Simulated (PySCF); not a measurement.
## Excited-state calculation of C7H8O2

C7H8O2, computed with TDDFT LC-wPBE/def2-SVPD, vertical, gas phase, core orbitals frozen in the response (PySCF 2.14.0).

The geometry comes from this level: GFN2-xTB. It belongs to a series of runs on one base structure; here: LC-wPBE/def2-SVPD; 3 states.

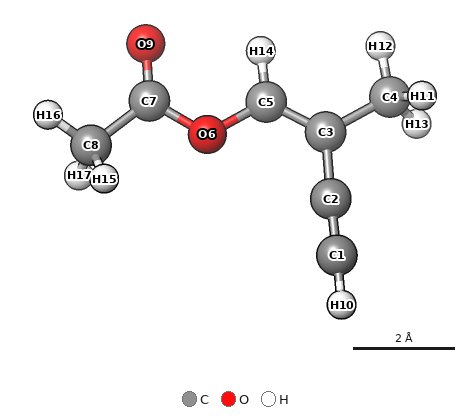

**Figure 1.** The structure as given in the input (ball-and-stick view, seen at a tilt; atoms are numbered from 1 in the order of the input). Bond lengths as drawn: C–C 1.20 to 1.50 Å, C–H 1.05 to 1.09 Å and C–O 1.20 to 1.38 Å.

Input:
```
{"job": {"kind": "uv", "xc": "LC-wPBE", "basis": "def2-SVPD", "nstates": 3, "ntriplets": 2, "tda": false}, "charge": 0, "multiplicity": 1}
C     -1.677621     2.356771    -0.606931
C     -1.552532     1.208203    -0.279839
C     -1.445250    -0.147925     0.108224
C     -2.717248    -0.940330     0.139169
C     -0.268132    -0.689239     0.432790
O      0.897092     0.041335     0.400300
C      2.046241    -0.567271     0.747516
C      3.202090     0.385494     0.616272
O      2.119404    -1.714575     1.097713
H     -1.773927     3.361928    -0.891279
H     -3.427238    -0.478593     0.824370
H     -2.526386    -1.961317     0.458225
H     -3.172542    -0.955162    -0.850514
H     -0.156597    -1.721978     0.736696
H      2.891846     1.390178     0.887647
H      4.024423     0.050749     1.241238
H      3.529379     0.393760    -0.422046
```

The first line tells a small driver script what to run in PySCF; the rest is the geometry in Å.

Hardware: 1 CPU thread, shared host.

Launch command:
```bash
OMP_NUM_THREADS=1 python <driver script> task.json out
```

Log:
```
coarse grid: 14736 points
cycle   1  E = -421.0872279707  dE =  1.865e+00  |g| = 9.437e-01  |ddm| = 1.398e+01
cycle   2  E = -421.0317012303  dE =  5.553e-02  |g| = 1.185e+00  |ddm| = 3.817e+00
cycle   3  E = -421.2751613544  dE = -2.435e-01  |g| = 1.292e-01  |ddm| = 2.168e+00
cycle   4  E = -421.2777824403  dE = -2.621e-03  |g| = 7.369e-02  |ddm| = 4.739e-01
cycle   5  E = -421.2788055807  dE = -1.023e-03  |g| = 1.230e-02  |ddm| = 2.356e-01
cycle   6  E = -421.2788512265  dE = -4.565e-05  |g| = 4.329e-03  |ddm| = 8.129e-02
cycle   7  E = -421.2788577874  dE = -6.561e-06  |g| = 1.451e-03  |ddm| = 2.061e-02
final grid: 143848 points
cycle   8  E = -421.3674232191  dE = -3.380e-05  |g| = 5.229e-03  |ddm| = 2.542e-01
cycle   9  E = -421.3674240200  dE = -8.009e-07  |g| = 5.194e-03  |ddm| = 3.962e-02
cycle  10  E = -421.3674293406  dE = -5.321e-06  |g| = 5.646e-04  |ddm| = 8.133e-03
cycle  11  E = -421.3674294474  dE = -1.069e-07  |g| = 2.166e-04  |ddm| = 2.041e-03
cycle  12  E = -421.3674294601  dE = -1.267e-08  |g| = 1.081e-04  |ddm| = 9.772e-04
cycle  13  E = -421.3674294637  dE = -3.606e-09  |g| = 3.482e-05  |ddm| = 2.931e-04
cycle  14  E = -421.3674294644  dE = -7.171e-10  |g| = 1.234e-05  |ddm| = 1.908e-04
```

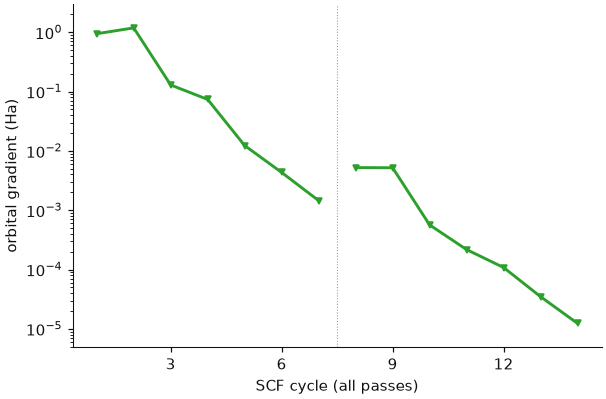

**Figure 2.** Convergence of the self-consistent field: orbital gradient against the SCF cycle. The dotted line marks the change from a coarse to the final integration grid. The first 7 cycles use a coarse grid, the final grid takes over at cycle 8, and the field converges after 14 cycles in all.

```
converged SCF energy = -421.3674294644

Static polarisability (au): isotropic 91.486, principal 58.654 92.955 122.848

Singlet excitations
state   eV       nm        f      main configurations
  1   5.6700    218.7   0.47489   H->L 0.87
  2   5.8325    212.6   0.00072   H-2->L+3 0.37, H-2->L 0.31, H-1->L 0.19
  3   5.9138    209.7   0.00022   H-1->L 0.55, H-2->L 0.15, H-1->L+3 0.12

Triplet excitations (Tamm-Dancoff, eV): 3.3378 5.3067
```

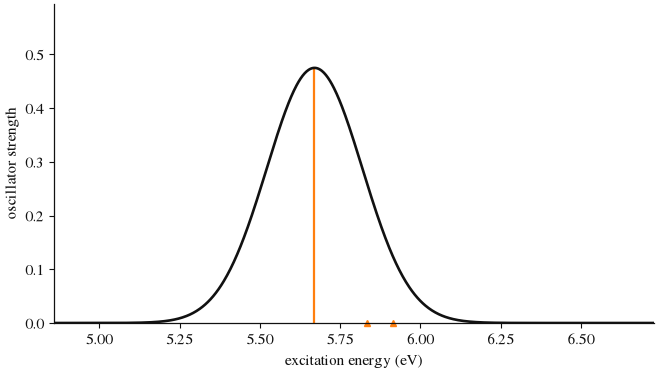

**Figure 3.** Computed excitations as sticks (degenerate states added up, dark ones marked on the axis), with a Gaussian envelope of 0.35 eV full width at half maximum, scaled to the tallest. Of the 3 states the lowest lies at 5.67 eV (f = 0.475); the strongest line is at 5.67 eV, or 219 nm (f = 0.475).

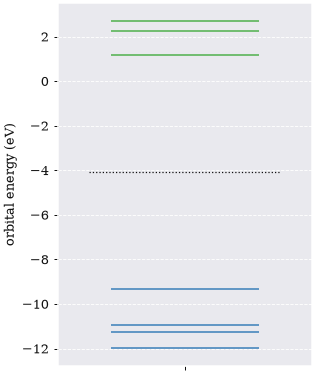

**Figure 4.** Orbital energies near the frontier; the dotted line parts filled from empty levels, and levels within 0.02 eV of each other stand side by side. Highest filled −9.33 eV, lowest empty 1.16 eV, 10.49 eV apart.

Results in brief:

```tsv
quantity	value
outcome	converged
total energy	−421.367429 hartree
HOMO	−9.33 eV
LUMO	1.16 eV
dipole moment	1.54 D
mean polarisability	91.49 a.u.
lowest singlet excitation	5.67 eV
wall time	66 s
peak memory	1.2 GiB
```

Notes:

Settings chosen away from the usual ones: LC-wPBE/def2-SVPD; 3 states.

Hardware used: one thread of Arm Neoverse V1. The machine was shared with other jobs.
